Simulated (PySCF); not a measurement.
**C₅H₇FOSi (SMILES C#C[C@](F)(C=C)[SiH2]O): density, localisation and related maps**

```xyz
15

C    -2.5805    1.5281    0.1303
C    -1.5686    0.9000    0.0059
C    -0.3544    0.1409   -0.1730
F    -0.3035   -0.3366   -1.5003
C    -0.2937   -1.0016    0.7854
C     0.0227   -2.2426    0.4624
Si    1.2415    1.2473   -0.0037
O     2.5125    0.3134   -0.3599
H    -3.4641    2.0797    0.2537
H    -0.5122   -0.7161    1.8049
H     0.0703   -3.0249    1.1997
H     0.2269   -2.5262   -0.5565
H     1.4386    1.6262    1.3848
H     1.0777    2.3474   -0.9483
H     2.4823   -0.3270   -1.0684
```

Geometry: GFN2-xTB.

Method: PBE0/pcSseg-1, SCF density, gas phase, non-relativistic (PySCF).

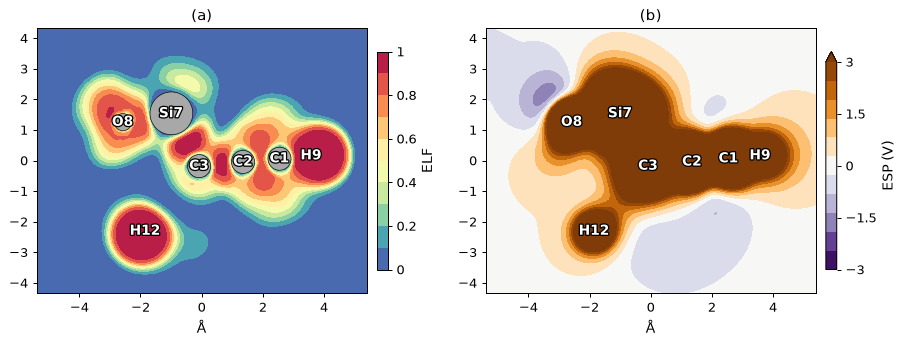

Figure 1. (a) ELF; (b) electrostatic potential on the plane of atoms C2, C3 and Si7. Grey discs cover the atomic cores in the ELF map.

Q: What do the fields say about this system?

A: Atoms in the plane: C, Si, O and H.
C–C (1.20 Å): the ELF peaks at about 0.85 between the atoms (a short, multiple covalent bond).
Si–O (1.62 Å): the ELF peaks at about 0.85 between the atoms: a short, strongly polar bond.
C–Si (1.95 Å): the ELF peaks at about 1 between the atoms (localised, covalent bonding).
C–H (1.05 Å): the ELF climbs to about 1 towards the hydrogen, as it does in any bond to H (an ordinary covalent bond to hydrogen).
The ELF also peaks beside O8, away from the bonds: lone-pair regions.
In this plane, outside the dense part of the molecule, the potential is most negative (−1.7 V) near O8.

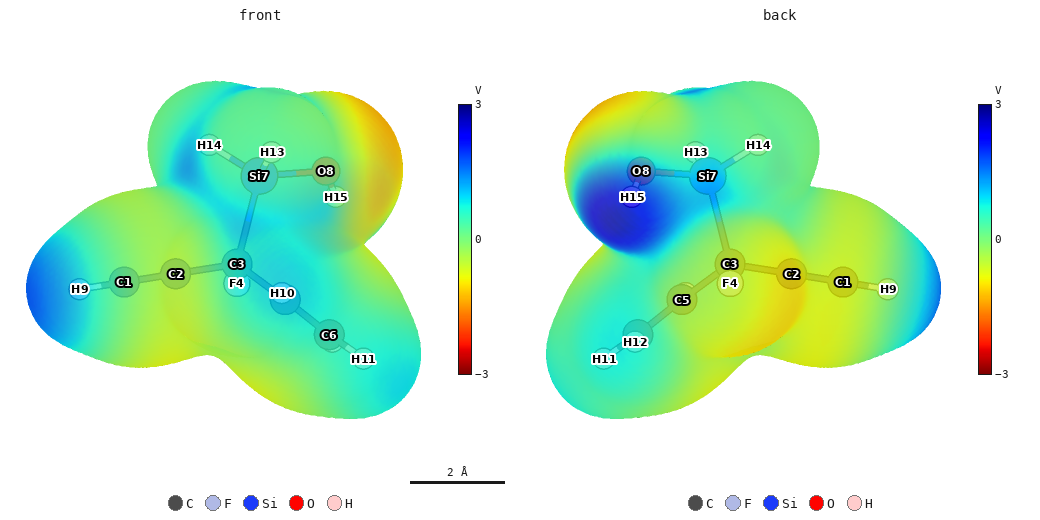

Figure 2. The molecular electrostatic potential painted on the density surface at 0.002 e/bohr³, seen from the front and from behind; the colour scale runs from red (negative) to blue (positive).

Q: Describe the electrostatic potential map.

A: The most negative region (about −1.3 V) lies over O8, the most positive (about +2.5 V) over H15. O8 is a likely acceptor of a hydrogen bond.

Q: How polar is the molecule by this calculation?

A: Its dipole moment is 0.75 D.

The PBE0/pcSseg-1 NMR shielding run behind this (15 atoms in its input) took 54 s on one thread of Arm Neoverse N1, with a peak memory of 0.81 GiB. The host was shared with other jobs.
